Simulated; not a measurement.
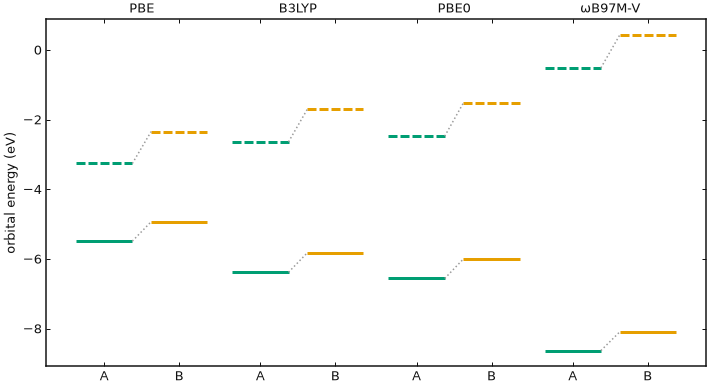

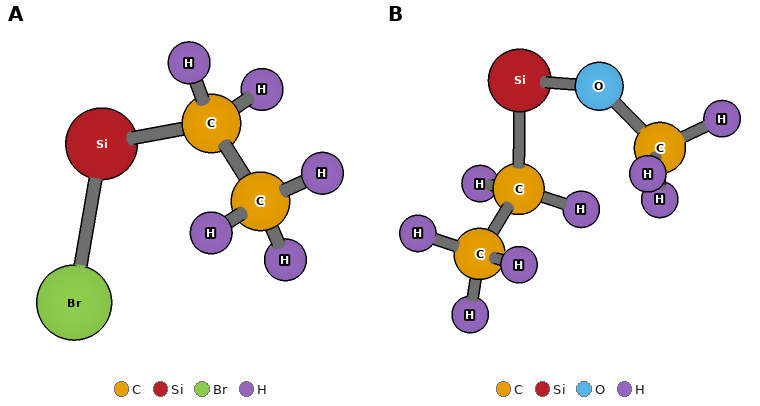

One change: A, C₂H₅BrSi (SMILES CC[Si]Br), becomes B, C₃H₈OSi (SMILES CC[Si]OC). Br on Si is replaced by CH₃O (bound through O). HOMO (solid) and LUMO (dashed) computed in def2-TZVPP at PBE0-D4/def2-TZVP geometries, both minima by their frequencies, gas phase. Empty levels above zero depend strongly on the basis.

### What does the change do to HOMO and LUMO?

PBE: the HOMO rises by 0.56 eV, the LUMO rises by 0.91 eV, and the separation goes from 2.23 to 2.59 eV. B3LYP: the HOMO rises by 0.56 eV, the LUMO rises by 0.93 eV, and the separation goes from 3.74 to 4.12 eV. PBE0: the HOMO rises by 0.56 eV, the LUMO rises by 0.96 eV, and the separation goes from 4.09 to 4.48 eV. ωB97M-V: the HOMO rises by 0.53 eV, the LUMO rises by 0.94 eV, and the separation goes from 8.12 to 8.52 eV.

### Do the functionals agree on the effect?

They agree on the direction for both levels; the HOMO shift lies between 0.53 and 0.56 eV and the LUMO shift between 0.91 and 0.96 eV, while the separations themselves differ by up to 5.9 eV between functionals.

Known limits of this run: one conformer of each flexible molecule.
